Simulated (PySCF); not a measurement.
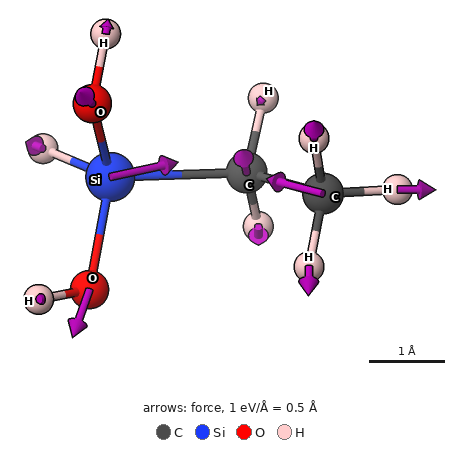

Starting geometry of C2H8O2Si with the computed forces as purple arrows. A ball-and-stick model, seen face on.

The start comes from GFN2-xTB. Its atoms were then displaced at random by about 0.01 Å.

Method: PBE0-D3(BJ)/def2-SVP geometry optimisation, gas phase in PySCF. 

Q: Is this structure relaxed? If not, where do the atoms go?

A: It isn't relaxed: the largest force vector, on the Si atom, is 2.12 eV/Å. The final displacements have little in common with the starting forces (cosine between the two patterns 0.10). The energy falls by 19.4 kJ/mol in 14 geometry steps. The atom that moves furthest after the best rigid fit is an H atom (0.56 Å). By element the largest moves are H 0.56 Å, O 0.15 Å, Si 0.12 Å, C 0.08 Å. Near-neighbour distances that change, for instance: C–Si 1.913 → 1.862 Å, H–Si 1.454 → 1.500 Å, O–Si 1.627 → 1.669 Å, C–C 1.559 → 1.526 Å. Among the angles between lasting bonds that change: Si–O–H 122.6° → 116.8°, H–C–H 110.0° → 107.2°, C–C–H 109.6° → 111.9°. Among other motions, groups turn about O–Si by about 45°. Cost: 51 s on 1 thread of Arm Neoverse V2, with other jobs on the host.
